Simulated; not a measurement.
## SiHCl2OF: geometry relaxation

- system: SiHCl2OF
- method: MP2/6-31G*, RHF

The geometry comes from this level: PBE0-D4/def2-TZVP. Figures and captions count atoms from 1; the log counts them from 0 in places.

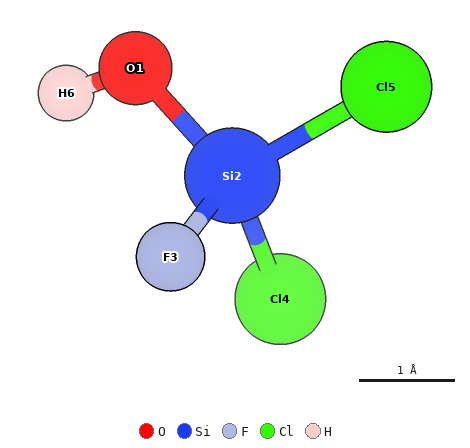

**Figure 1.** The starting structure (ball-and-stick view, seen at a tilt; atoms are numbered from 1 in the order of the input). Bond lengths as drawn: Cl–Si 2.01 to 2.03 Å, F–Si 1.58 Å, H–O 0.96 Å and O–Si 1.61 Å.

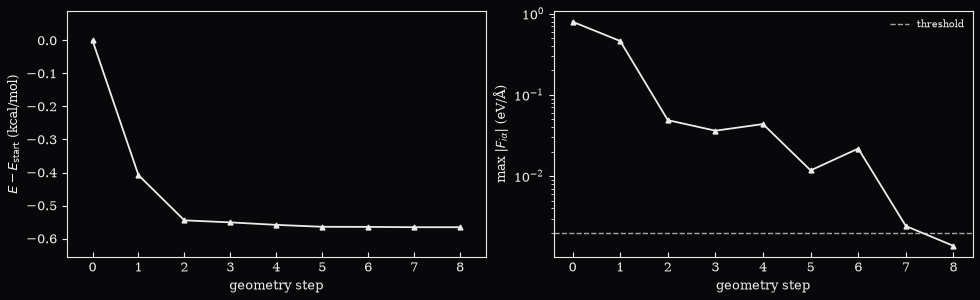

**Figure 2.** Progress of the relaxation, step by step (the first geometry is step 0 here and step 1 in the log).

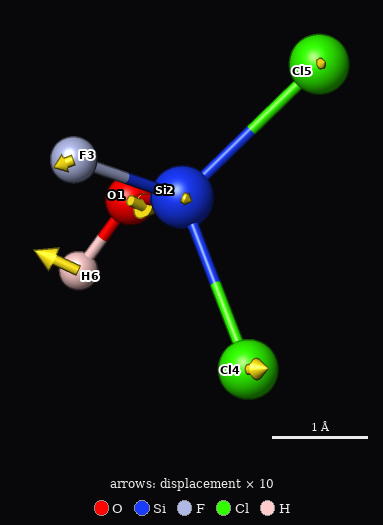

**Figure 3.** The starting structure with the displacements as yellow arrows, magnified 10 times (ball-and-stick view, seen at a tilt). The two geometries are laid on each other by the best rigid fit. The energy falls by 0.57 kcal/mol in 8 geometry steps. The largest force component goes from 0.8 to 0.0014 eV/Å. The largest move after the best rigid fit is that of H6, 0.053 Å. By element the largest moves are H 0.053 Å, O 0.044 Å, Cl 0.029 Å, F 0.023 Å, Si 0.012 Å. Among the contacts that change: O1–Si2 1.612 → 1.635 Å, Si2–F3 1.579 → 1.601 Å, O1–H6 0.959 → 0.971 Å. (Atoms are counted from 1 in the order of the input.)

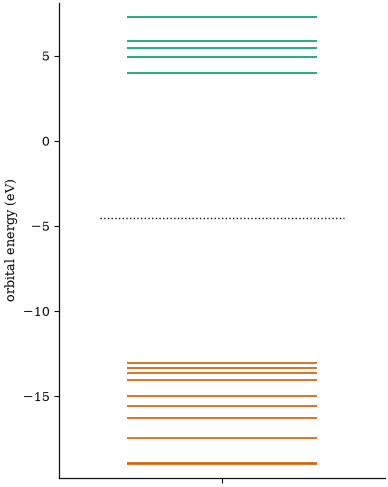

**Figure 4.** Orbital energies near the frontier (SCF reference); the dotted line parts filled from empty levels, and levels within 0.02 eV of each other stand side by side. Highest filled −13.04 eV, lowest empty 4.00 eV, 17.04 eV apart.

The input that produced these results follows, with the program's output.

**Input**
```yaml
crystal:
  periodic: [false, false, false]
  atoms:
    - {symbol: O, position_ang: [-0.507700, 0.453700, 1.122500]}
    - {symbol: Si, position_ang: [0.219500, 0.013400, -0.247400]}
    - {symbol: F, position_ang: [1.583200, -0.726700, 0.044400]}
    - {symbol: Cl, position_ang: [-0.921300, -1.272900, -1.319600]}
    - {symbol: Cl, position_ang: [0.618000, 1.683900, -1.294500]}
    - {symbol: H, position_ang: [-0.949600, -0.215500, 1.648500]}
basis:
  gaussian:
    orbitals: "6-31G*"
correlation:
  method: mp2
relax:
  f_tol: 0.002
output: {orbitals: {seedname: orbitals}}
```

Command:
```bash
dft run job.yaml --threads 1 --pin off --max-ram 3480MiB --events-out events.jsonl --progress --plain --runs-dir runs
```

**The program's output**
```
The last accepted step is kept in runs//last_step.txt (removed where the run ends without a failure and the disk answers)
Functional definition: HF
  name "HF"
  exchange = exact_x
  correlation = 0
these checks for a lower state are left out or cut short: cluster_reference
858 factors; integrals over basis functions are off by at most 3.0e-4 eV
mean field evaluation 1: about -37630.0518 eV, gradient 3.9e1 eV
mean field evaluation 2: about -37630.1144 eV, gradient 3.9e1 eV
mean field evaluation 4: about -37632.9368 eV, gradient 2.3e0 eV
mean field evaluation 8: about -37632.9574 eV, gradient 1.5e-1 eV
mean field -37632.95749496 eV, -1382.9856794051 hartree, gradient 1.2e-6 eV, S^2 0.000000; 0 other end points of the search recorded, 0 dependent functions left out
17 core orbitals not correlated: weight in the atoms' cores, before any rotation towards them, 1.000 or more for the frozen orbitals, at most 0.000 for the correlated occupied ones
reference -37632.95749496 eV, -1382.9856794051 hartree; 16, 16 occupied and 56, 56 virtual orbitals, 858 factors
second order -18.68387452 eV of doubles, -0.00000000 eV of singles
the calculation of the forces begins
mean field evaluation 16: about -37632.9575 eV, gradient 1.2e-6 eV
relax step   1: F+E_penalty+E_count = -37651.64136949 eV  Δ(F+E_penalty+E_count) = +0.000e0 eV  max|allowed force component| = 7.961e-1 eV/Å  Δτ_max = 0.0000 Å  (47 SCF iters, accepted)
these checks for a lower state are left out or cut short: starts, cluster_reference, orbital_swaps, neighbouring_geometries, increment
858 factors; integrals over basis functions are off by at most 3.1e-4 eV
mean field -37632.94348827 eV, -1382.9851646688 hartree, gradient 6.5e-6 eV, S^2 0.000000; 0 other end points of the search recorded, 0 dependent functions left out
[... from here on the field's lines of each further geometry are left out, up to the last ...]
relax step   2: F+E_penalty+E_count = -37651.65905734 eV  Δ(F+E_penalty+E_count) = -1.769e-2 eV  max|allowed force component| = 4.610e-1 eV/Å  Δτ_max = 0.0149 Å  (43 SCF iters, accepted)
relax step   3: F+E_penalty+E_count = -37651.66499488 eV  Δ(F+E_penalty+E_count) = -5.938e-3 eV  max|allowed force component| = 4.889e-2 eV/Å  Δτ_max = 0.0114 Å  (43 SCF iters, accepted)
relax step   4: F+E_penalty+E_count = -37651.66526268 eV  Δ(F+E_penalty+E_count) = -2.678e-4 eV  max|allowed force component| = 3.623e-2 eV/Å  Δτ_max = 0.0043 Å  (34 SCF iters, accepted)
relax step   5: F+E_penalty+E_count = -37651.66558952 eV  Δ(F+E_penalty+E_count) = -3.268e-4 eV  max|allowed force component| = 4.372e-2 eV/Å  Δτ_max = 0.0115 Å  (35 SCF iters, accepted)
relax step   6: F+E_penalty+E_count = -37651.66584275 eV  Δ(F+E_penalty+E_count) = -2.532e-4 eV  max|allowed force component| = 1.175e-2 eV/Å  Δτ_max = 0.0199 Å  (43 SCF iters, accepted)
relax step   7: F+E_penalty+E_count = -37651.66585556 eV  Δ(F+E_penalty+E_count) = -1.281e-5 eV  max|allowed force component| = 2.184e-2 eV/Å  Δτ_max = 0.0098 Å  (34 SCF iters, accepted)
relax step   8: F+E_penalty+E_count = -37651.66589586 eV  Δ(F+E_penalty+E_count) = -4.030e-5 eV  max|allowed force component| = 2.426e-3 eV/Å  Δτ_max = 0.0037 Å  (34 SCF iters, accepted)
17 core orbitals not correlated: weight in the atoms' cores, before any rotation towards them, 1.000 or more for the frozen orbitals, at most 0.000 for the correlated occupied ones
reference -37632.91940064 eV, -1382.9842794646 hartree; 16, 16 occupied and 56, 56 virtual orbitals, 858 factors
second order -18.74649567 eV of doubles, -0.00000000 eV of singles
the calculation of the forces begins
relax step   9: F+E_penalty+E_count = -37651.66589631 eV  Δ(F+E_penalty+E_count) = -4.479e-7 eV  max|allowed force component| = 1.382e-3 eV/Å  Δτ_max = 0.0006 Å  (32 SCF iters, accepted)
these checks for a lower state are left out or cut short: cluster_reference
858 factors; integrals over basis functions are off by at most 3.1e-4 eV
mean field evaluation 96: about -37632.9194 eV, gradient 3.1e-6 eV
mean field -37632.91940064 eV, -1382.9842794646 hartree, gradient 2.3e-6 eV, S^2 0.000000; 1 other end points of the search recorded, 0 dependent functions left out
17 core orbitals not correlated: weight in the atoms' cores, before any rotation towards them, 1.000 or more for the frozen orbitals, at most 0.000 for the correlated occupied ones
reference -37632.91940064 eV, -1382.9842794646 hartree; 16, 16 occupied and 56, 56 virtual orbitals, 858 factors
second order -18.74649567 eV of doubles, -0.00000000 eV of singles
the calculation of the forces begins
Total energy: -37651.66589631 eV, -1383.6732004736 hartree
Atom 0 at    -0.546963     0.472608     1.115940 Å, force    -0.000857    -0.000358     0.001382 eV/Å
Atom 1 at     0.213187     0.014185    -0.257244 Å, force     0.000116     0.001214    -0.000060 eV/Å
Atom 2 at     1.587620    -0.744076     0.059525 Å, force    -0.000074    -0.000284    -0.000264 eV/Å
Atom 3 at    -0.918119    -1.270485    -1.348138 Å, force     0.000098    -0.000326    -0.000088 eV/Å
Atom 4 at     0.619765     1.686902    -1.302477 Å, force     0.000306    -0.000375    -0.000396 eV/Å
Atom 5 at    -0.913389    -0.223234     1.686294 Å, force     0.000411     0.000130    -0.000574 eV/Å
Dipole moment:    -0.209683    -0.205055     0.316074 e Å
Checks for a lower state left out: cluster_reference
```

**Trajectory as extended XYZ (Å, eV, eV/Å), 9 frames, from step=1 to step=9**
```
6
Properties=species:S:1:pos:R:3:forces:R:3 step=1 energy=-37651.64137
O    -0.5077    0.4537    1.1225   -0.1514   0.6454   0.3332
Si    0.2195    0.0134   -0.2474   -0.2730   0.1826  -0.6926
F     1.5832   -0.7267    0.0444    0.7961  -0.4463   0.1362
Cl   -0.9213   -1.2729   -1.3196   -0.0824  -0.0617  -0.0735
Cl    0.6180    1.6839   -1.2945   -0.0046   0.0900  -0.0652
H    -0.9496   -0.2155    1.6485   -0.2847  -0.4099   0.3619
6
Properties=species:S:1:pos:R:3:forces:R:3 step=2 energy=-37651.65906
O    -0.5126    0.4575    1.1269   -0.1550   0.2500   0.2747
Si    0.2249    0.0126   -0.2479   -0.2292   0.1020  -0.4610
F     1.5962   -0.7339    0.0457    0.4163  -0.2307   0.0637
Cl   -0.9239   -1.2700   -1.3284    0.0208   0.0112   0.0193
Cl    0.6141    1.6864   -1.3033   -0.0001  -0.0238   0.0290
H    -0.9566   -0.2168    1.6609   -0.0528  -0.1087   0.0743
6
Properties=species:S:1:pos:R:3:forces:R:3 step=3 energy=-37651.66499
O    -0.5210    0.4635    1.1286   -0.0386   0.0389   0.0489
Si    0.2226    0.0122   -0.2537   -0.0266  -0.0094  -0.0319
F     1.6044   -0.7391    0.0398    0.0287  -0.0251   0.0086
Cl   -0.9223   -1.2741   -1.3307    0.0114   0.0150   0.0070
Cl    0.6163    1.6885   -1.2996   -0.0054  -0.0075   0.0007
H    -0.9578   -0.2150    1.6694    0.0305  -0.0119  -0.0333
6
Properties=species:S:1:pos:R:3:forces:R:3 step=4 energy=-37651.66526
O    -0.5239    0.4650    1.1283   -0.0106   0.0362   0.0118
Si    0.2222    0.0126   -0.2536    0.0016  -0.0160   0.0038
F     1.6039   -0.7408    0.0423   -0.0127   0.0034   0.0015
Cl   -0.9215   -1.2719   -1.3321   -0.0010  -0.0038  -0.0015
Cl    0.6152    1.6875   -1.3011    0.0032   0.0011   0.0022
H    -0.9538   -0.2166    1.6701    0.0195  -0.0209  -0.0178
6
Properties=species:S:1:pos:R:3:forces:R:3 step=5 energy=-37651.66559
O    -0.5300    0.4687    1.1258    0.0058   0.0102  -0.0178
Si    0.2198    0.0134   -0.2545    0.0295  -0.0108   0.0333
F     1.6004   -0.7419    0.0472   -0.0437   0.0201  -0.0067
Cl   -0.9214   -1.2713   -1.3344   -0.0040  -0.0079  -0.0055
Cl    0.6164    1.6874   -1.3016    0.0037   0.0016  -0.0015
H    -0.9431   -0.2204    1.6714    0.0087  -0.0131  -0.0018
6
Properties=species:S:1:pos:R:3:forces:R:3 step=6 energy=-37651.66584
O    -0.5406    0.4720    1.1194   -0.0044  -0.0103   0.0118
Si    0.2163    0.0148   -0.2560   -0.0099  -0.0054   0.0043
F     1.5919   -0.7435    0.0546    0.0044   0.0024   0.0026
Cl   -0.9198   -1.2711   -1.3403   -0.0019  -0.0018  -0.0077
Cl    0.6189    1.6876   -1.3021    0.0038   0.0036  -0.0046
H    -0.9247   -0.2240    1.6782    0.0080   0.0116  -0.0063
6
Properties=species:S:1:pos:R:3:forces:R:3 step=7 energy=-37651.66586
O    -0.5450    0.4733    1.1179   -0.0060  -0.0218   0.0026
Si    0.2134    0.0139   -0.2561    0.0010   0.0148  -0.0170
F     1.5891   -0.7425    0.0581    0.0021  -0.0120   0.0058
Cl   -0.9191   -1.2703   -1.3469    0.0036   0.0018   0.0099
Cl    0.6200    1.6857   -1.3027   -0.0022   0.0055  -0.0018
H    -0.9164   -0.2242    1.6835    0.0015   0.0116   0.0005
6
Properties=species:S:1:pos:R:3:forces:R:3 step=8 energy=-37651.66590
O    -0.5467    0.4725    1.1163   -0.0005   0.0007  -0.0010
Si    0.2132    0.0144   -0.2572    0.0006   0.0013   0.0008
F     1.5876   -0.7439    0.0596    0.0002   0.0002  -0.0011
Cl   -0.9182   -1.2704   -1.3478   -0.0001  -0.0001  -0.0004
Cl    0.6199    1.6869   -1.3029   -0.0007  -0.0024   0.0021
H    -0.9137   -0.2236    1.6859    0.0004   0.0004  -0.0004
6
Properties=species:S:1:pos:R:3:forces:R:3 step=9 energy=-37651.66590
O    -0.5470    0.4726    1.1159   -0.0009  -0.0004   0.0014
Si    0.2132    0.0142   -0.2572    0.0001   0.0012  -0.0001
F     1.5876   -0.7441    0.0595   -0.0001  -0.0003  -0.0003
Cl   -0.9181   -1.2705   -1.3481    0.0001  -0.0003  -0.0001
Cl    0.6198    1.6869   -1.3025    0.0003  -0.0004  -0.0004
H    -0.9134   -0.2232    1.6863    0.0004   0.0001  -0.0006
```

**Summary**

| quantity | value |
| --- | --- |
| outcome | converged |
| total energy | −1383.673200 hartree |
| SCF energy | −1382.984279 hartree |
| MP2 energy | −1383.673200 hartree |
| correlation energy | −0.688921 hartree |
| basis functions | 89 |
| largest force | 0.002 eV/Å |
| SCF solution under orbital rotations | stable |
| HOMO of the SCF reference | −13.04 eV |
| LUMO of the SCF reference | 4.00 eV |
| hardware | 1 thread of Arm Neoverse V2, 24 GiB of memory available, shared host |
| wall time | 43 s |
| peak memory | 0.18 GiB |
